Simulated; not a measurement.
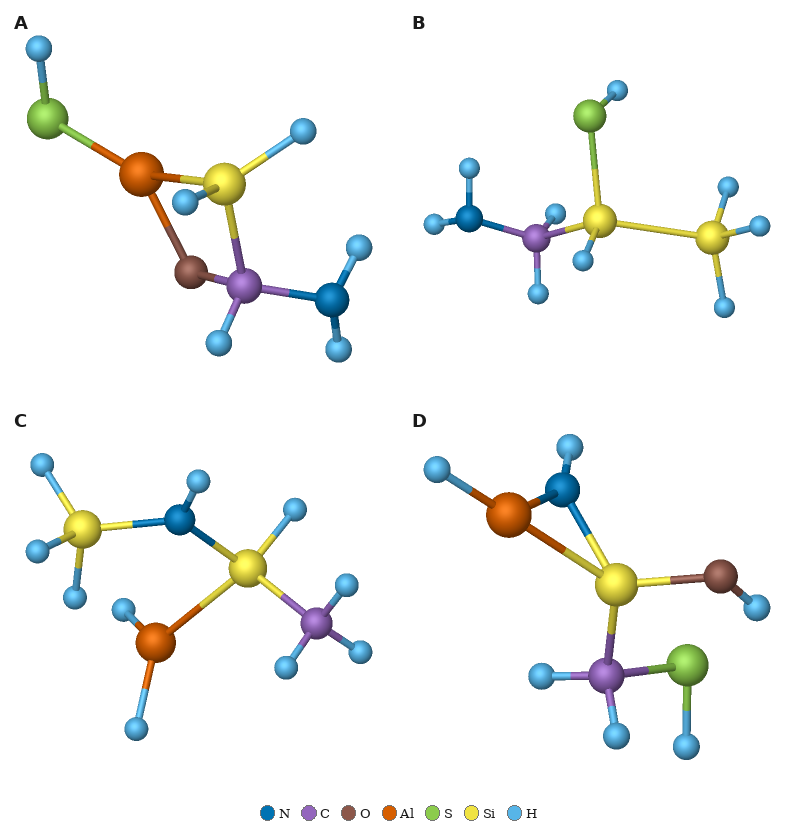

(Drawn from a calculation with the program.)

> Match each picture to its SMILES.
(1) O[Si@]1(CS)[NH][AlH]1
(2) C[Si@@H]([AlH2])N[SiH3]
(3) N[C@@H]1[O][Al]([SH])[SiH2]1
(4) NC[Si@@H]([SiH3])S

A is (3), B is (4), C is (2), D is (1).

Cost: 4 timed runs behind this took 22 to 63 s of wall time each, on 2 threads of AMD EPYC 7R13, plus one NVIDIA H100 GPU for one of the runs. Shared hosts and GPUs; development build.
